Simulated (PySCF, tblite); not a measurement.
**C4H6GeO2S: geometry, infrared bands and NMR shifts**

Aim: predict the infrared bands and NMR shifts of C4H6GeO2S (`O=CO/C=[C]1/S[CH2][GeH2]1`).

Computed with tblite 0.8.0 and PySCF 2.14.0, with density-fitted response routines of our own, on a single molecule in the gas phase. Atoms count from 0, in the outputs and in this text.

## Step 1: The molecule as given

14 atoms, charge 0, multiplicity 1; geometry from: force field or distance geometry start.

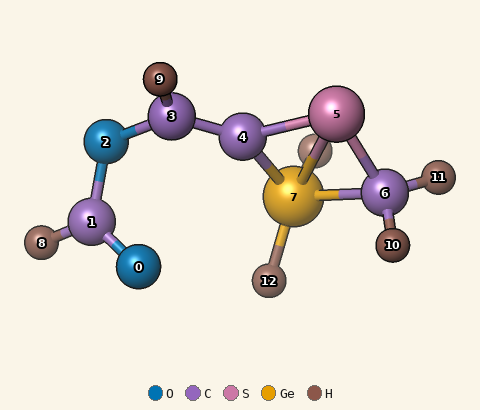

As it starts; oxygen blue, carbon purple, sulfur pink, germanium amber, hydrogen brown, atoms numbered.

## Step 2: Relaxing the molecule with GFN2-xTB

What the job is given:

```
{"job": {"kind": "relax", "xc": "GFN2-xTB", "basis": "xTB"}, "charge": 0, "multiplicity": 1}
O      1.845500    -0.233400    -1.392800
C      2.507400    -0.762000    -0.473900
O      2.270800    -0.279800     0.826300
C      1.313400     0.752700     1.021700
C      0.048400     0.550100     0.693200
S     -1.385700     1.650300     0.819400
C     -2.357000     0.674900    -0.358500
Ge    -1.059700    -0.780700    -0.079100
H      3.241200    -1.555800    -0.652100
H      1.669000     1.662000     1.476700
H     -2.353300     1.086000    -1.377600
H     -3.371900     0.393800    -0.042600
H     -0.669500    -1.371100    -1.422900
H     -1.699200    -1.787500     0.940100
```

The run is started by

```bash
> OMP_NUM_THREADS=1 python probes_run.py task.json out
```

The driver reads the jobs from task.json and runs them one after another.

Output:

```text
step      E/eV     max force
  0    -675.84044    4.933
  1    -676.07392    4.777
  2    -676.27020    1.413
  3    -676.34643    1.010
  4    -676.46602    1.041
  5    -676.50911    0.530
  6    -676.56067    0.415
  7    -676.57287    0.359
  8    -676.58966    0.285
  9    -676.60230    0.341
 10    -676.61691    0.353
 11    -676.62651    0.287
 12    -676.63464    0.230
 13    -676.64264    0.222
 14    -676.64993    0.242
 15    -676.65543    0.224
 16    -676.66022    0.177
 17    -676.66585    0.214
 18    -676.67292    0.281
 19    -676.68063    0.345
 20    -676.68797    0.317
 21    -676.69467    0.231
 22    -676.70135    0.202
 23    -676.70826    0.224
 24    -676.71564    0.218
 25    -676.72344    0.267
 26    -676.73058    0.490
 27    -676.73252    0.522
 28    -676.74300    0.376
 29    -676.74940    0.459
 30    -676.76152    0.678
 31    -676.77387    0.510
 32    -676.77567    1.746
 33    -676.80165    0.419
 34    -676.81703    0.277
 35    -676.83464    1.383
 36    -676.84800    0.332
 37    -676.85815    0.343
 38    -676.87426    0.601
 39    -676.88173    0.286
 40    -676.89120    0.216
 41    -676.89817    0.204
 42    -676.90463    0.191
 43    -676.90969    0.194
 44    -676.91527    0.258
 45    -676.92232    0.295
 46    -676.93180    0.333
 47    -676.94545    0.299
 48    -676.95862    0.312
 49    -676.97269    0.331
 50    -676.98171    0.244
 51    -676.98617    0.585
 52    -676.99160    0.172
 53    -676.99482    0.119
 54    -676.99755    0.151
 55    -676.99985    0.150
 56    -677.00232    0.135
 57    -677.00407    0.120
 58    -677.00514    0.110
 59    -677.00593    0.075
 60    -677.00671    0.077
 61    -677.00737    0.061
 62    -677.00784    0.055
 63    -677.00819    0.044
 64    -677.00855    0.054
 65    -677.00901    0.085
 66    -677.00954    0.111
 67    -677.01002    0.109
 68    -677.01043    0.086
 69    -677.01083    0.054
 70    -677.01138    0.075
 71    -677.01215    0.088
 72    -677.01311    0.113
 73    -677.01406    0.111
 74    -677.01484    0.083
 75    -677.01548    0.068
 76    -677.01609    0.083
 77    -677.01677    0.080
 78    -677.01754    0.069
 79    -677.01837    0.087
 80    -677.01910    0.073
 81    -677.01965    0.079
 82    -677.02006    0.060
 83    -677.02043    0.054
 84    -677.02080    0.046
 85    -677.02109    0.053
 86    -677.02133    0.075
 87    -677.02159    0.054
 88    -677.02200    0.057
 89    -677.02242    0.088
 90    -677.02278    0.105
 91    -677.02304    0.079
 92    -677.02326    0.043
 93    -677.02350    0.039
 94    -677.02370    0.026
 95    -677.02380    0.020
 96    -677.02386    0.019
 97    -677.02391    0.023
 98    -677.02398    0.031
 99    -677.02406    0.041
100    -677.02411    0.022
101    -677.02413    0.012
102    -677.02414    0.011
103    -677.02416    0.011
104    -677.02418    0.017
105    -677.02419    0.017
106    -677.02421    0.011
107    -677.02422    0.006
```

Hardware: 1 thread of Arm Neoverse N1, shared host.

Relaxation path: (not every step is listed)

```tsv
step	energy from step 0 (eV)	largest force (eV/Å)
0	0.0000	4.9330
1	-0.2335	4.7766
2	-0.4298	1.4132
3	-0.5060	1.0098
4	-0.6256	1.0406
5	-0.6687	0.5295
6	-0.7202	0.4153
7	-0.7324	0.3588
8	-0.7492	0.2853
17	-0.8254	0.2139
26	-0.8901	0.4902
35	-0.9942	1.3834
44	-1.0748	0.2582
53	-1.1544	0.1190
62	-1.1674	0.0555
71	-1.1717	0.0875
80	-1.1787	0.0728
89	-1.1820	0.0882
98	-1.1835	0.0310
102	-1.1837	0.0107
103	-1.1837	0.0110
104	-1.1837	0.0173
105	-1.1838	0.0167
106	-1.1838	0.0114
107	-1.1838	0.0057
```

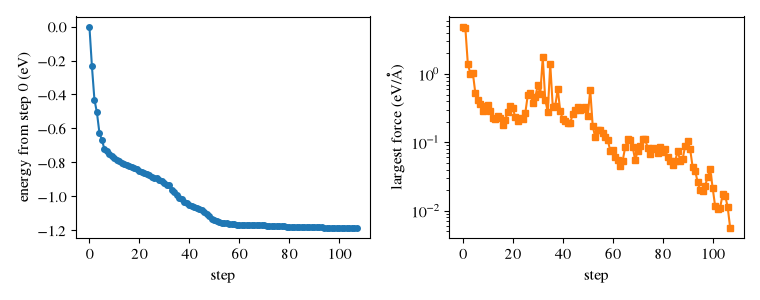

Energy and force, step by step.

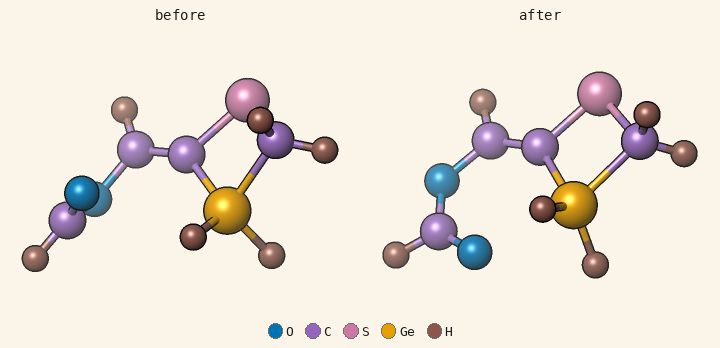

Before and after, at one scale.

Close pairs (by a distance rule), those that changed most:

```tsv
bond	before (Å)	after (Å)	change (Å)
S5–Ge7	2.612	2.804	+0.192
C1–O2	1.407	1.301	-0.106
Ge7–H13	1.569	1.498	-0.071
C4–Ge7	1.896	1.967	+0.071
C4–S5	1.812	1.753	-0.059
C6–Ge7	1.970	2.024	+0.054
O0–C1	1.250	1.211	-0.039
O2–C3	1.422	1.389	-0.032
```

The final coordinates are the input of the step that follows.

## Step 3: Harmonic vibrations with GFN2-xTB

What the job is given:

```
{"job": {"kind": "ir", "xc": "GFN2-xTB", "basis": "xTB"}, "charge": 0, "multiplicity": 1}
O      1.399088    -1.555232    -0.574530
C      2.358570    -1.016088    -0.070149
O      2.419961     0.115621     0.569005
C      1.318244     0.932293     0.790363
C      0.065572     0.700381     0.399175
S     -1.272225     1.784447     0.725490
C     -2.414686     0.645344    -0.147886
Ge    -0.943395    -0.676945    -0.577038
H      3.363917    -1.469291    -0.104625
H      1.621893     1.811619     1.343524
H     -2.880326     1.172718    -0.976949
H     -3.197692     0.330675     0.537812
H     -0.695074    -0.785330    -2.050105
H     -1.144525    -1.990684     0.113747
```

Output:

```text
mode    cm-1     km/mol
  1      62.8      6.29
  2     105.9      0.00
  3     153.4     14.50
  4     179.9      2.32
  5     229.2     14.73
  6     272.6      2.01
  7     309.3      1.95
  8     421.7     21.73
  9     421.9      9.68
 10     453.6     56.78
 11     495.2     42.35
 12     568.0     13.52
 13     595.0     31.03
 14     642.8    109.18
 15     712.2     27.83
 16     725.8     38.59
 17     763.3     21.28
 18     769.2    132.41
 19     771.6     17.65
 20     901.7      3.65
 21     917.1    103.04
 22     965.5     14.47
 23     998.9      8.72
 24    1107.9      2.72
 25    1190.8     86.26
 26    1264.6      7.45
 27    1354.9      7.33
 28    1440.3      0.96
 29    1605.8    158.90
 30    1689.7    374.97
 31    1966.7    223.69
 32    2042.7    411.91
 33    2830.3     56.45
 34    2992.9     19.60
 35    3001.6     19.60
 36    3046.6     15.76
```

Hardware: 1 thread of Arm Neoverse N1, shared host.

Which atoms move in the most intense modes:

```tsv
cm⁻¹	km/mol	atoms
643	109.2	H13 45 %, H12 44 %
769	132.4	H12 38 %, H13 38 %
917	103.0	C4 53 %, O2 23 %
1191	86.3	O2 36 %, C1 28 %, H9 15 %
1606	158.9	C4 47 %, C3 46 %
1690	375.0	C1 59 %, O0 33 %
1967	223.7	H13 50 %, H12 49 %
2043	411.9	H12 50 %, H13 49 %
```

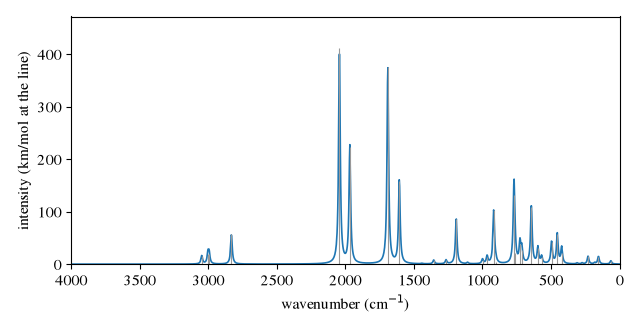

The infrared spectrum from these modes, unscaled. Lines are broadened to a width of 14 cm⁻¹ (Lorentzian).

## Step 4: Shielding tensors: PBE0/pcSseg-1

Settings changed since step 3:

```diff
@@ -1,2 +1,2 @@
-{"job": {"kind": "ir", "xc": "GFN2-xTB", "basis": "xTB"}, "charge": 0, "multiplicity": 1}
+{"job": {"kind": "nmr", "xc": "PBE0", "basis": "pcSseg-1"}, "charge": 0, "multiplicity": 1}
 O      1.399088    -1.555232    -0.574530
```

With the program's defaults for keys left out, this is: GIAO PBE0/pcSseg-1 NMR shielding, non-relativistic, gas phase.

Output:

```text
coarse grid: 59648 points
cycle   1  E = -2780.4573123715  dE =  7.685e-01  |g| = 1.167e+00  |ddm| = 3.844e+00
cycle   2  E = -2780.1486904855  dE =  3.086e-01  |g| = 1.707e+00  |ddm| = 1.591e+00
cycle   3  E = -2780.5886014084  dE = -4.399e-01  |g| = 4.343e-01  |ddm| = 1.220e+00
cycle   4  E = -2780.6205705579  dE = -3.197e-02  |g| = 1.061e-01  |ddm| = 3.261e-01
cycle   5  E = -2780.6221738163  dE = -1.603e-03  |g| = 3.688e-02  |ddm| = 7.721e-02
cycle   6  E = -2780.6223961923  dE = -2.224e-04  |g| = 8.327e-03  |ddm| = 2.898e-02
cycle   7  E = -2780.6224072085  dE = -1.102e-05  |g| = 3.452e-03  |ddm| = 9.430e-03
cycle   8  E = -2780.6224099885  dE = -2.780e-06  |g| = 6.743e-04  |ddm| = 3.431e-03
final grid: 124264 points
cycle   9  E = -2780.6224260073  dE =  1.636e-07  |g| = 1.186e-03  |ddm| = 2.444e-03
cycle  10  E = -2780.6224250523  dE =  9.550e-07  |g| = 2.384e-03  |ddm| = 2.746e-03
cycle  11  E = -2780.6224263170  dE = -1.265e-06  |g| = 2.118e-04  |ddm| = 1.854e-03
cycle  12  E = -2780.6224263245  dE = -7.480e-09  |g| = 2.999e-05  |ddm| = 1.404e-04
cycle  13  E = -2780.6224263247  dE = -1.560e-10  |g| = 9.369e-06  |ddm| = 2.986e-05
converged SCF energy = -2780.6224263247

GIAO shielding tensors (ppm)
atom      isotropic    diamagn.    paramagn.     s11        s22        s33       span
  0 O      -83.353     404.131    -487.484   -349.605   -170.357    269.903    619.508
  1 C       19.956     246.580    -226.624    -72.771     57.626     75.014    147.785
  2 O       85.529     395.826    -310.297   -110.660    105.660    261.586    372.246
  3 C       44.272     249.111    -204.839    -56.716     90.759     98.772    155.488
  4 C       30.102     266.920    -236.818    -45.895     29.371    106.830    152.725
  5 S      414.110    1055.850    -641.741    269.719    333.714    638.897    369.177
  6 C      160.905     255.978     -95.073    127.796    160.288    194.631     66.835
  7 Ge    1462.646    2752.890   -1290.244   1406.594   1427.447   1553.899    147.305
  8 H       23.757      25.003      -1.246     18.796     23.630     28.846     10.050
  9 H       24.987      30.522      -5.535     21.469     23.951     29.542      8.073
 10 H       29.006      30.378      -1.372     24.971     26.350     35.697     10.725
 11 H       29.011      30.381      -1.371     24.970     26.354     35.708     10.738
 12 H       26.131      28.607      -2.476     19.782     22.190     36.420     16.638
 13 H       26.128      28.606      -2.478     19.767     22.202     36.414     16.647
```

It took 65 s on 1 thread of Arm Neoverse N1, shared host; peak memory 0.83 GiB.

The references, computed at this level on geometries of the same kind, shield at (ppm): ¹H TMS 31.72, ¹³C TMS 186.9, ¹⁷O H2O 336.1, ³³S CS2 504, ⁷³Ge GeMe4 1331. Their shielding less the atom's gives the shift. The references are single molecules in the gas phase, so shifts against H2O, NH3, PH3, H3PO4 or CFCl3 are not on the usual liquid scales and can be off by tens of ppm. Atoms listed in one row are averaged.

```tsv
atoms	environment	σ (ppm)	δ (ppm)
C1	ester carbonyl carbon	20.0	167.0
C4	β carbon of an enol-ether or enamine type C=C	30.1	156.8
C3	alkene carbon bearing oxygen	44.3	142.7
C6	sp3 CH2 bonded to Ge and S	160.9	26.0
H8	hydrogen on an ester carbonyl carbon	23.76	7.96
H9	hydrogen on an alkene carbon bearing oxygen	24.99	6.73
H12, H13	hydrogen on a germanium bonded to 2 C, in a 4-membered ring	26.13	5.59
H10, H11	hydrogen on an sp3 CH2 bonded to Ge and S	29.01	2.71
O0	ester carbonyl oxygen	-83.4	419.4
O2	ester alkoxy oxygen	85.5	250.6
S5	sulfide sulfur	414	90
Ge7	germanium bonded to 2 C, 2 H, in a 4-membered ring	1463	-132
```

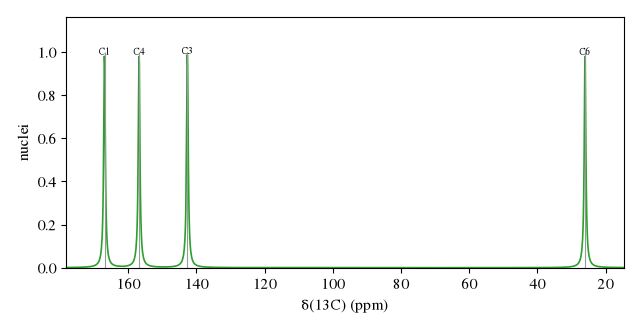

¹³C lines at the computed shifts, without couplings. Lines are broadened to a width of 0.56 ppm (Lorentzian).

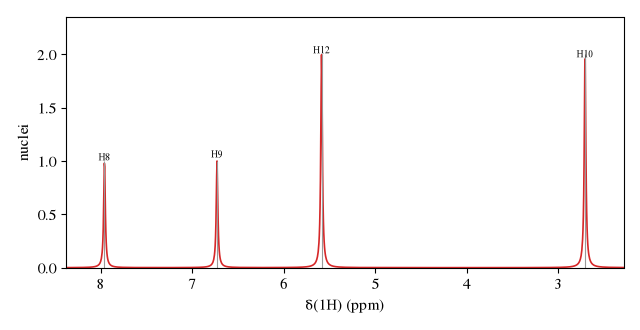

¹H lines at the computed shifts, without couplings. Lines are broadened to a width of 0.02 ppm (Lorentzian).

Charges from the same density, by scheme (e):

```tsv
atoms	Mulliken	IAO	Hirshfeld	ESP fit
O0	-0.45	-0.44	-0.20	-0.53
C1	0.47	0.41	0.19	0.76
O2	-0.40	-0.27	-0.07	-0.39
C3	0.22	-0.03	-0.02	0.03
C4	-0.67	-0.38	-0.13	-0.12
S5	0.12	0.17	0.01	-0.16
C6	-0.56	-0.61	-0.17	-0.22
Ge7	0.68	0.69	0.34	0.21
```

IAO charges:

O0 -0.44; C1 0.41; O2 -0.27; C3 -0.03; C4 -0.38; S5 0.17; C6 -0.61; Ge7 0.69; H8 0.14; H9 0.17; H10 0.16; H11 0.16; H12 -0.08; H13 -0.08

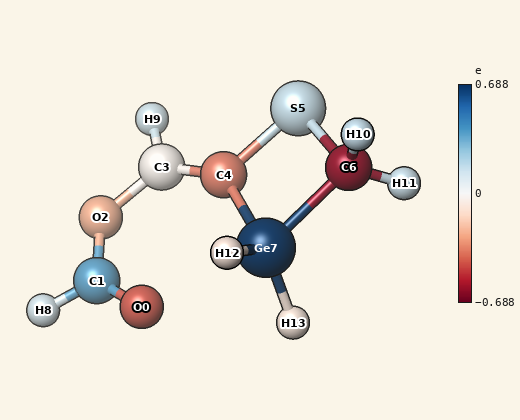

IAO charges, as colours on the atoms.

Mayer bond orders: O0–C1 1.82, C1–O2 1.17, O2–C3 0.90, C3–C4 1.79, C4–S5 1.05, S5–C6 0.95, C6–Ge7 0.81, Ge7–C4 0.72.

Ring of atoms C4, S5, C6, Ge7: NICS(0) -2.5, NICS(1) -0.9, NICS(1)zz 5.3 ppm (means of both faces).

## Step 5: Results

```
                                                              quantity                          value
                             strongest single infrared mode (GFN2-xTB)          2043 cm⁻¹, 412 km/mol
                                          zero-point energy (GFN2-xTB)                  54.3 kcal/mol
                                ¹³C shifts against TMS (PBE0/pcSseg-1)  167.0, 156.8, 142.7, 26.0 ppm
¹H shifts against TMS (PBE0/pcSseg-1, means over atoms taken as alike)     7.96, 6.73, 5.59, 2.71 ppm
                                ¹⁷O shifts against H2O (PBE0/pcSseg-1)               419.4, 250.6 ppm
                                ³³S shifts against CS2 (PBE0/pcSseg-1)                         90 ppm
                             ⁷³Ge shifts against GeMe4 (PBE0/pcSseg-1)                       -132 ppm
```

**Reading.** The optimisation took 107 steps and gained 1.184 eV; among the close pairs (by a distance rule), S5–Ge7 changed most, from 2.612 to 2.804 Å. No mode is imaginary among the 36: a minimum at this level. The strongest single mode, at 2043 cm⁻¹, moves mainly H12 and H13. Unscaled tight-binding wavenumbers are off by several per cent, some by more. Its intensities can rank the bands wrongly. The most deshielded carbon is C1 (ester carbonyl carbon), at 167.0 ppm: it is a carbonyl in resonance with an O or N lone pair, the region of acids, esters and amides. At PBE0/pcSseg-1: The largest span, 620 ppm, is at O0, where the paramagnetic term is -487 ppm. Spin-orbit coupling is left out, which matters for shieldings and couplings at and beside the heavy atoms.
